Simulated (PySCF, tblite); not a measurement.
**C6H7GaN2O: geometry, infrared bands and NMR shifts**

Aim: predict the infrared bands and NMR shifts of C6H7GaN2O (`[H]/N=[CH]/[Ga@H-]([N+]#C)[c]1ccco1`).

Computed with tblite 0.8.0 and PySCF 2.14.0, with density-fitted response routines of our own, on a single molecule in the gas phase. Atoms count from 0, in the outputs and in this text.

## Step 1: The molecule as given

17 atoms, charge 0, multiplicity 1; geometry from: force field or distance geometry start.

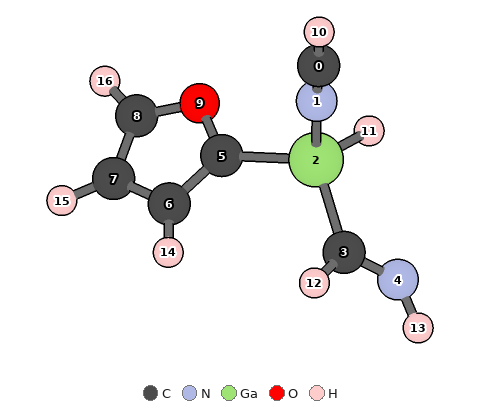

As it starts; carbon dark grey, nitrogen light blue, gallium green, oxygen red, hydrogen pink, atoms numbered; sticks join atoms by distance.

## Step 2: Relaxing the molecule with GFN2-xTB

The job: settings as JSON, then the geometry in Å.

```
{"job": {"kind": "relax", "xc": "GFN2-xTB", "basis": "xTB"}, "charge": 0, "multiplicity": 1}
C      1.660700     3.109700     0.167300
N      1.398500     2.009700    -0.153900
Ga     1.046100     0.237000    -0.649100
C      2.224900    -0.940200     0.345800
N      3.025300    -1.698000    -0.300500
C     -0.874200    -0.091300    -0.320500
C     -1.439700    -0.766500     0.738900
C     -2.795900    -0.733700     0.542100
C     -2.961600    -0.038100    -0.644800
O     -1.830600     0.333000    -1.124700
H      1.858600     4.114000     0.438000
H      1.282800     0.031200    -2.248100
H      2.218400    -0.986700     1.462200
H      3.698900    -2.359400     0.107500
H     -0.976300    -1.237300     1.586200
H     -3.608100    -1.150500     1.144500
H     -3.934600     0.179200    -1.100900
```

Launch:

```sh
$ OMP_NUM_THREADS=1 python probes_run.py task.json out
```

This one command runs all jobs of the session in turn.

Output:

```text
step      E/eV     max force
  0    -744.42460    3.437
  1    -744.55817    8.875
  2    -744.74262    3.760
  3    -744.90305    1.066
  4    -744.95659    0.749
  5    -745.00294    0.917
  6    -745.05136    0.745
  7    -745.08251    0.471
  8    -745.09607    0.237
  9    -745.10288    0.252
 10    -745.10820    0.258
 11    -745.11358    0.217
 12    -745.11925    0.180
 13    -745.12382    0.219
 14    -745.12782    0.286
 15    -745.13206    0.297
 16    -745.13636    0.226
 17    -745.13949    0.165
 18    -745.14177    0.157
 19    -745.14395    0.145
 20    -745.14576    0.095
 21    -745.14682    0.074
 22    -745.14746    0.066
 23    -745.14823    0.102
 24    -745.14958    0.132
 25    -745.15163    0.130
 26    -745.15419    0.117
 27    -745.15693    0.136
 28    -745.16013    0.168
 29    -745.16467    0.255
 30    -745.17100    0.296
 31    -745.17837    0.239
 32    -745.18655    0.228
 33    -745.19422    0.265
 34    -745.19575    0.606
 35    -745.20348    0.202
 36    -745.20666    0.140
 37    -745.21030    0.164
 38    -745.21276    0.153
 39    -745.21794    0.181
 40    -745.22476    0.237
 41    -745.23335    0.312
 42    -745.24138    0.815
 43    -745.24826    0.591
 44    -745.26094    0.242
 45    -745.26805    0.186
 46    -745.27905    0.346
 47    -745.28611    0.350
 48    -745.29729    0.220
 49    -745.30430    0.225
 50    -745.31053    0.335
 51    -745.31475    0.238
 52    -745.31894    0.162
 53    -745.32431    0.177
 54    -745.32968    0.212
 55    -745.33690    0.287
 56    -745.34139    0.227
 57    -745.34421    0.245
 58    -745.34646    0.190
 59    -745.34988    0.149
 60    -745.35453    0.168
 61    -745.35884    0.175
 62    -745.36195    0.317
 63    -745.36404    0.122
 64    -745.36631    0.116
 65    -745.36822    0.101
 66    -745.36979    0.123
 67    -745.37080    0.086
 68    -745.37153    0.081
 69    -745.37234    0.063
 70    -745.37343    0.083
 71    -745.37453    0.109
 72    -745.37587    0.119
 73    -745.37742    0.115
 74    -745.37915    0.099
 75    -745.38072    0.089
 76    -745.38196    0.108
 77    -745.38287    0.082
 78    -745.38371    0.056
 79    -745.38458    0.073
 80    -745.38535    0.065
 81    -745.38615    0.059
 82    -745.38692    0.059
 83    -745.38770    0.064
 84    -745.38845    0.079
 85    -745.38906    0.065
 86    -745.38948    0.043
 87    -745.38974    0.039
 88    -745.38992    0.035
 89    -745.39007    0.025
 90    -745.39018    0.021
 91    -745.39024    0.022
 92    -745.39029    0.024
 93    -745.39033    0.018
 94    -745.39038    0.013
 95    -745.39042    0.014
 96    -745.39046    0.016
 97    -745.39050    0.019
 98    -745.39056    0.024
 99    -745.39067    0.030
100    -745.39081    0.034
101    -745.39097    0.036
102    -745.39115    0.039
103    -745.39139    0.043
104    -745.39170    0.045
105    -745.39204    0.097
106    -745.39223    0.124
107    -745.39251    0.046
108    -745.39266    0.058
109    -745.39280    0.040
110    -745.39290    0.038
111    -745.39303    0.041
112    -745.39320    0.073
113    -745.39346    0.048
114    -745.39380    0.051
115    -745.39408    0.033
116    -745.39428    0.034
117    -745.39442    0.053
118    -745.39452    0.028
119    -745.39458    0.028
120    -745.39462    0.017
121    -745.39465    0.038
122    -745.39470    0.029
123    -745.39479    0.031
124    -745.39488    0.022
125    -745.39495    0.015
126    -745.39498    0.009
```

The steps of the relaxation: (not every step is listed)

```tsv
step	energy from step 0 (eV)	largest force (eV/Å)
0	0.0000	3.4368
1	-0.1336	8.8749
2	-0.3180	3.7595
3	-0.4784	1.0660
4	-0.5320	0.7491
5	-0.5783	0.9169
6	-0.6268	0.7454
7	-0.6579	0.4712
8	-0.6715	0.2373
19	-0.7193	0.1454
30	-0.7464	0.2964
41	-0.8087	0.3124
52	-0.8943	0.1623
63	-0.9394	0.1219
74	-0.9545	0.0994
85	-0.9645	0.0652
96	-0.9659	0.0158
107	-0.9679	0.0462
118	-0.9699	0.0279
121	-0.9700	0.0377
122	-0.9701	0.0289
123	-0.9702	0.0311
124	-0.9703	0.0216
125	-0.9703	0.0153
126	-0.9704	0.0095
```

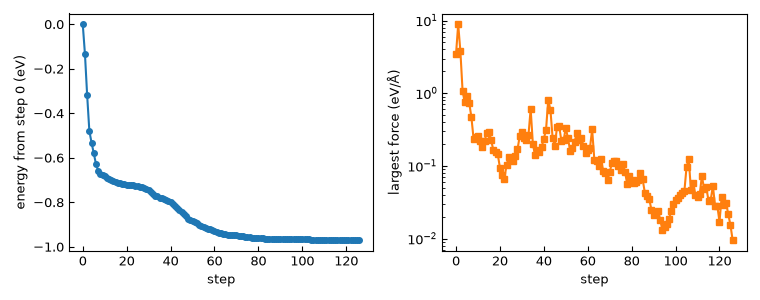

Energy and force, step by step.

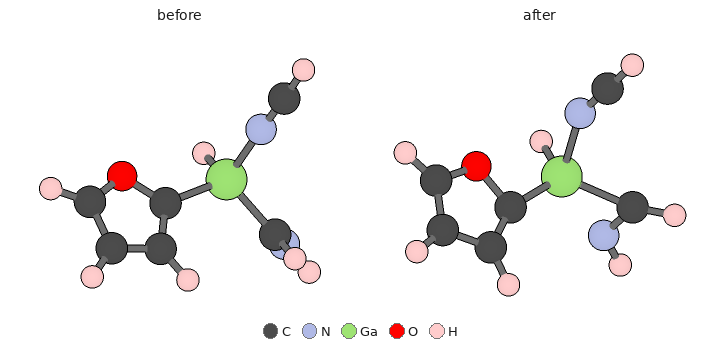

The geometry before (left) and after (right).

Distances of close pairs at the start and the end, largest changes first:

```tsv
bond	before (Å)	after (Å)	change (Å)
Ga2–N4	2.790	2.122	-0.668
N1–Ga2	1.874	2.121	+0.247
Ga2–H11	1.629	1.522	-0.108
Ga2–C3	1.940	2.001	+0.061
C8–O9	1.283	1.339	+0.055
C5–O9	1.320	1.372	+0.052
C6–C7	1.371	1.415	+0.044
C0–N1	1.176	1.143	-0.032
```

The next job starts from the end point, and lists it.

## Step 3: Vibrational analysis with GFN2-xTB

The job: settings as JSON, then the geometry in Å.

```
{"job": {"kind": "ir", "xc": "GFN2-xTB", "basis": "xTB"}, "charge": 0, "multiplicity": 1}
C      1.332169     2.989937     0.109048
N      0.993670     1.999487    -0.350739
Ga     1.091250    -0.097873    -0.652237
C      2.725569    -0.540868     0.414012
N      2.405705    -1.671933    -0.106385
C     -0.720739    -0.437533     0.021956
C     -1.618465    -1.052744     0.851219
C     -2.910320    -0.660045     0.429363
C     -2.723724     0.168895    -0.632892
O     -1.417870     0.312743    -0.890864
H      1.631436     3.916918     0.525353
H      1.266765     0.027394    -2.158615
H      3.606277    -0.470827     1.071014
H      2.980162    -2.496203     0.098700
H     -1.382238    -1.708666     1.667485
H     -3.847508    -0.957577     0.856840
H     -3.419138     0.690924    -1.263167
```

Output:

```text
mode    cm-1     km/mol
  1      10.7     13.57
  2      38.0      3.27
  3      59.0      3.09
  4      78.3      3.96
  5      92.1      0.33
  6     134.2      5.72
  7     156.2      0.12
  8     173.1     15.47
  9     187.8     21.57
 10     213.1     29.63
 11     244.5     20.47
 12     327.5     21.22
 13     488.7     94.47
 14     514.3    118.56
 15     559.7    161.42
 16     582.9      6.44
 17     589.6    110.48
 18     611.9      8.82
 19     698.2     42.60
 20     733.0     33.41
 21     763.7      8.46
 22     814.6      6.89
 23     844.8      0.81
 24     854.9      0.50
 25     875.3      2.67
 26    1015.2     49.25
 27    1040.3     23.21
 28    1065.3      1.27
 29    1099.5     13.45
 30    1136.6      7.02
 31    1148.8     62.53
 32    1207.6     11.00
 33    1345.5     57.86
 34    1352.8      1.45
 35    1432.6     12.55
 36    1556.7     10.84
 37    1570.7     85.70
 38    1844.7    222.74
 39    2210.2     90.15
 40    2802.8    202.28
 41    3142.9      7.26
 42    3149.0     25.48
 43    3167.7     38.66
 44    3186.4    105.32
 45    3275.1    109.21
```

The strongest bands and the atoms that carry them (share of the mass-weighted mode):

```tsv
cm⁻¹	km/mol	atoms
489	94.5	H12 32 %, H13 28 %, C3 16 %, H11 14 %
514	118.6	C3 53 %, H12 18 %, Ga2 17 %
560	161.4	H11 79 %
590	110.5	H11 85 %
1845	222.7	H11 99 %
2803	202.3	H12 92 %
3186	105.3	H13 93 %
3275	109.2	H10 84 %, C0 14 %
```

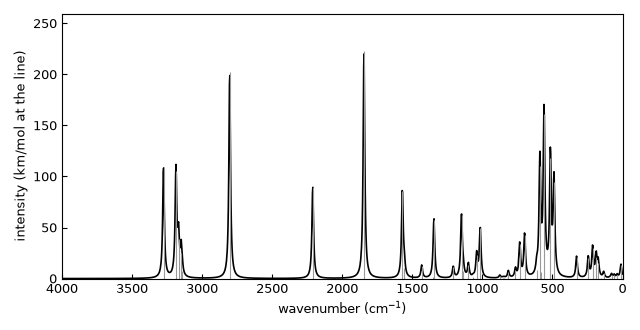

The infrared spectrum from these modes, unscaled. Lines are broadened to a width of 14 cm⁻¹ (Lorentzian).

## Step 4: Shielding tensors: PBE0/pcSseg-1

Settings changed since step 3:

```diff
@@ -1,2 +1,2 @@
-{"job": {"kind": "ir", "xc": "GFN2-xTB", "basis": "xTB"}, "charge": 0, "multiplicity": 1}
+{"job": {"kind": "nmr", "xc": "PBE0", "basis": "pcSseg-1"}, "charge": 0, "multiplicity": 1}
 C      1.332169     2.989937     0.109048
```

Level: GIAO PBE0/pcSseg-1 NMR shielding, non-relativistic, gas phase.

Output:

```text
coarse grid: 71224 points
cycle   1  E = -2341.1857141945  dE =  1.171e+00  |g| = 1.077e+00  |ddm| = 4.181e+00
cycle   2  E = -2341.0154014074  dE =  1.703e-01  |g| = 1.441e+00  |ddm| = 1.435e+00
cycle   3  E = -2341.2929361332  dE = -2.775e-01  |g| = 3.920e-01  |ddm| = 9.447e-01
cycle   4  E = -2341.3223134814  dE = -2.938e-02  |g| = 1.080e-01  |ddm| = 2.526e-01
cycle   5  E = -2341.3243296968  dE = -2.016e-03  |g| = 2.967e-02  |ddm| = 8.353e-02
cycle   6  E = -2341.3245003193  dE = -1.706e-04  |g| = 1.207e-02  |ddm| = 2.546e-02
cycle   7  E = -2341.3245298691  dE = -2.955e-05  |g| = 2.755e-03  |ddm| = 9.636e-03
cycle   8  E = -2341.3245314431  dE = -1.574e-06  |g| = 7.727e-04  |ddm| = 2.444e-03
final grid: 151336 points
cycle   9  E = -2341.3245588662  dE =  1.277e-07  |g| = 1.214e-03  |ddm| = 2.086e-03
cycle  10  E = -2341.3245582823  dE =  5.838e-07  |g| = 2.104e-03  |ddm| = 1.946e-03
cycle  11  E = -2341.3245591354  dE = -8.530e-07  |g| = 3.231e-04  |ddm| = 1.256e-03
cycle  12  E = -2341.3245591578  dE = -2.244e-08  |g| = 3.383e-05  |ddm| = 1.941e-04
cycle  13  E = -2341.3245591580  dE = -2.328e-10  |g| = 1.495e-05  |ddm| = 3.499e-05
converged SCF energy = -2341.3245591580

GIAO shielding tensors (ppm)
atom      isotropic    diamagn.    paramagn.     s11        s22        s33       span
  0 C       71.327     261.464    -190.136    -21.371    -16.954    252.307    273.677
  1 N       -7.002     333.651    -340.653   -190.523   -185.970    355.488    546.012
  2 Ga    1707.871    2634.738    -926.867   1416.483   1611.885   2095.245    678.763
  3 C      -65.695     258.972    -324.667   -231.077   -102.453    136.445    367.522
  4 N     -130.338     326.578    -456.917   -432.200   -186.175    227.360    659.560
  5 C       16.020     257.793    -241.774    -69.275      8.823    108.511    177.786
  6 C       64.999     254.535    -189.536    -31.700     69.737    156.960    188.659
  7 C       71.728     258.731    -187.003    -18.091     70.649    162.627    180.718
  8 C       36.182     248.765    -212.583    -43.027     42.065    109.507    152.534
  9 O       -1.257     398.215    -399.472   -130.059   -122.846    249.135    379.194
 10 H       28.357      29.233      -0.877     23.469     23.634     37.967     14.498
 11 H       27.873      27.511       0.362     21.346     23.068     39.204     17.859
 12 H       20.062      30.275     -10.213     14.977     21.969     23.240      8.263
 13 H       18.860      29.656     -10.796     13.809     19.770     23.001      9.192
 14 H       24.927      32.993      -8.067     22.599     24.616     27.565      4.965
 15 H       25.164      31.013      -5.849     23.396     25.667     26.431      3.035
 16 H       23.923      29.080      -5.157     21.299     24.218     26.251      4.952
```

Wall time 1.9 min (1 thread of Arm Neoverse N1, shared host); peak memory 1.1 GiB.

The references, computed at this level on geometries of the same kind, shield at (ppm): 1H TMS 31.72, 13C TMS 186.9, 15N NH3 267.7, 17O H2O 336.1. Their shielding less the atom's gives the shift. The references are single molecules in the gas phase, so shifts against H2O, NH3, PH3, H3PO4 or CFCl3 are not on the usual liquid scales and can be off by tens of ppm.

```tsv
atoms	environment	σ (ppm)	δ (ppm)
C3	carbon bonded to Ga, N, H	-65.7	252.6
C5	carbon bonded to C, Ga, O	16.0	170.9
C8	carbon bonded to C, O, H	36.2	150.7
C6	carbon bonded to 2 C, H	65.0	121.9
C0	carbon bonded to N, H	71.3	115.6
C7	carbon bonded to 2 C, H	71.7	115.2
H13		18.86	12.86
H12	hydrogen on a carbon bonded to Ga, N	20.06	11.65
H16	hydrogen on a carbon bonded to C, O	23.92	7.79
H14	hydrogen on a carbon bonded to 2 C	24.93	6.79
H15	hydrogen on a carbon bonded to 2 C	25.16	6.55
H11		27.87	3.84
H10	hydrogen on a carbon bonded to N	28.36	3.36
N4		-130.3	398.1
N1	nitrogen bonded to C, Ga	-7.0	274.7
Ga2		1708	–
O9	oxygen bonded to 2 C	-1.3	337.3
```

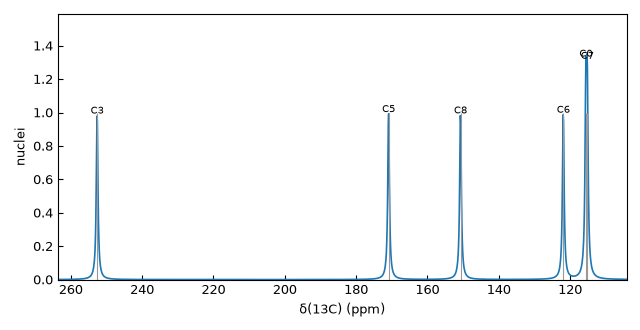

13C lines at the computed shifts, without couplings. Lines are broadened to a width of 0.55 ppm (Lorentzian).

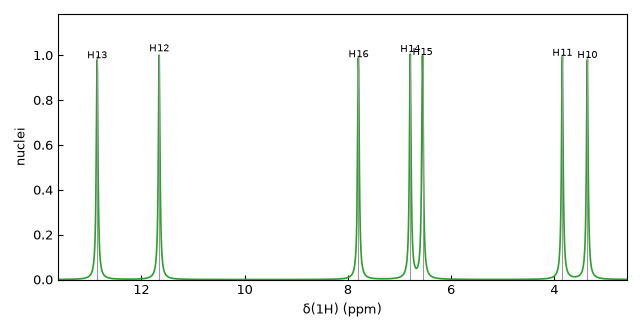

1H lines at the computed shifts, without couplings. Lines are broadened to a width of 0.04 ppm (Lorentzian).

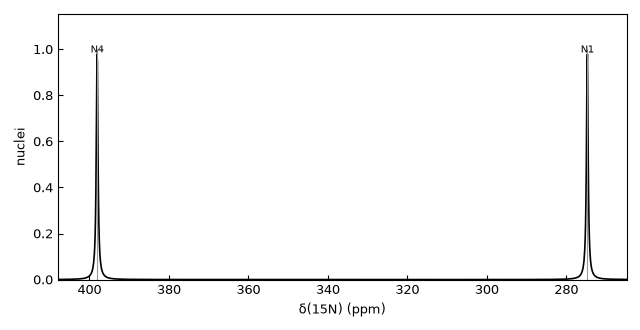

15N lines at the computed shifts, without couplings. Lines are broadened to a width of 0.49 ppm (Lorentzian).

Charges from the same density, by scheme (e):

```tsv
atoms	Mulliken	IAO	Hirshfeld	ESP fit
C0	0.20	0.06	0.14	0.01
N1	-0.33	-0.09	-0.07	-0.09
Ga2	1.02	0.56	0.29	0.03
C3	-0.21	-0.23	-0.09	0.01
N4	-0.45	-0.38	-0.19	-0.36
C5	-0.14	-0.13	-0.09	0.08
C6	-0.14	-0.22	-0.10	-0.30
C7	-0.19	-0.23	-0.10	-0.18
C8	0.17	-0.01	-0.01	-0.15
O9	-0.41	-0.22	-0.07	-0.06
```

ESP fit charges:

C0 0.01; N1 -0.09; Ga2 0.03; C3 0.01; N4 -0.36; C5 0.08; C6 -0.30; C7 -0.18; C8 -0.15; O9 -0.06; H10 0.29; H11 -0.12; H12 0.08; H13 0.26; H14 0.18; H15 0.16; H16 0.16

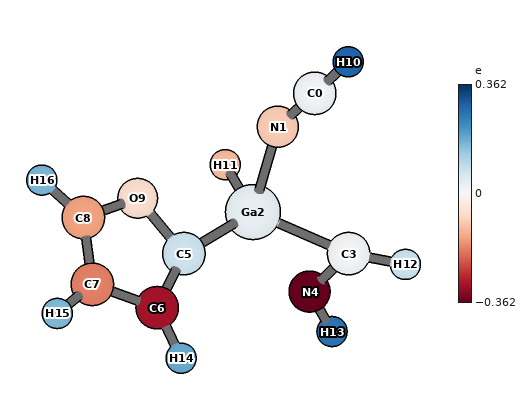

ESP fit charges, as colours on the atoms.

Mayer bond orders: C0–N1 2.85, N1–Ga2 0.16, Ga2–C3 0.56, C3–N4 1.73, Ga2–C5 0.67, C5–C6 1.61, C6–C7 1.27, C7–C8 1.59, C8–O9 1.09, O9–C5 0.96.

Ring of atoms C5, C6, C7, C8, O9: NICS(0) -11.9, NICS(1) -10.9, NICS(1)zz -28.1 ppm (means of both faces).

The fields below are evaluated on a grid from the run's orbitals.

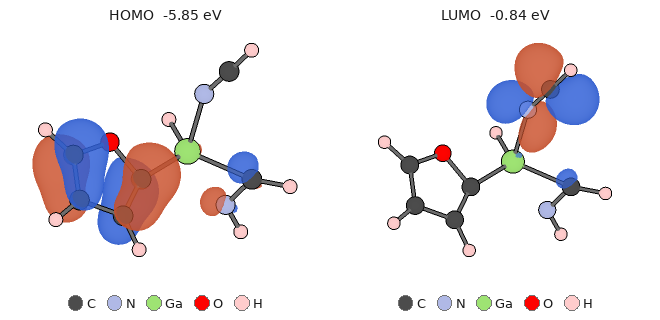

PBE0/pcSseg-1 orbitals near the gap, drawn at the value that encloses 70 % of each; the two colours are the two signs.

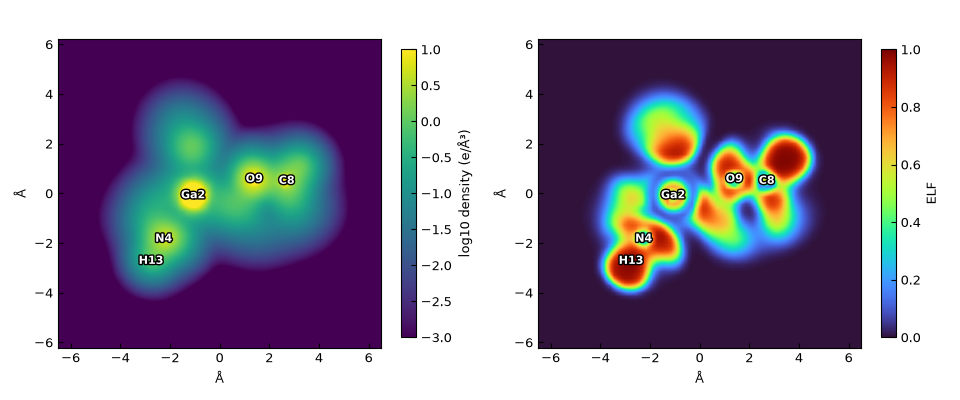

Density (left) and ELF (right) in a plane through or near 5 of the atoms.

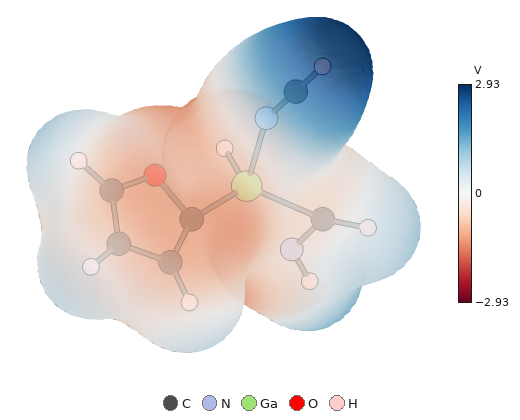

Electrostatic potential on the surface of density 0.002 e/bohr³; red is low, blue high. It runs from -1.45 V near N4 to 2.93 V near H10.

## Step 5: Results

| quantity | value |
| --- | --- |
| strongest single infrared mode (GFN2-xTB) | 1845 cm⁻¹, 223 km/mol |
| zero-point energy (GFN2-xTB) | 69.2 kcal/mol |
| 13C shifts against TMS (PBE0/pcSseg-1) | 252.6, 170.9, 150.7, 121.9, 115.6, 115.2 ppm |
| 1H shifts against TMS (PBE0/pcSseg-1) | 12.86, 11.65, 7.79, 6.79, 6.55, 3.84, 3.36 ppm |
| 15N shifts against NH3 (PBE0/pcSseg-1) | 398.1, 274.7 ppm |
| 17O shifts against H2O (PBE0/pcSseg-1) | 337.3 ppm |
| shieldings of Ga (PBE0/pcSseg-1) | Ga2 1707.9 ppm |
| surface potential, least and greatest | -1.45 V and 2.93 V |

What this shows: Relaxing lowered the energy by 0.970 eV in 126 steps; the close pair that moved most is Ga2–N4, from 2.790 to 2.122 Å. No mode is imaginary among the 45: a minimum at this level. The strongest single mode, at 1845 cm⁻¹, moves mainly H11. GFN2-xTB is a fitted tight-binding method: band positions and strengths are rough. Its intensities can rank the bands wrongly. NICS(1)zz of -28 ppm above the planar ring from C5 marks a diatropic (aromatic) ring current. By nearest atom (PBE0/pcSseg-1), the HOMO sits on C5, C8 about 28 % each; C6 13 % and the LUMO on C0 40 %; N1 37 %. Spin-orbit coupling is left out, which matters for shieldings and couplings at and beside the heavy atoms.
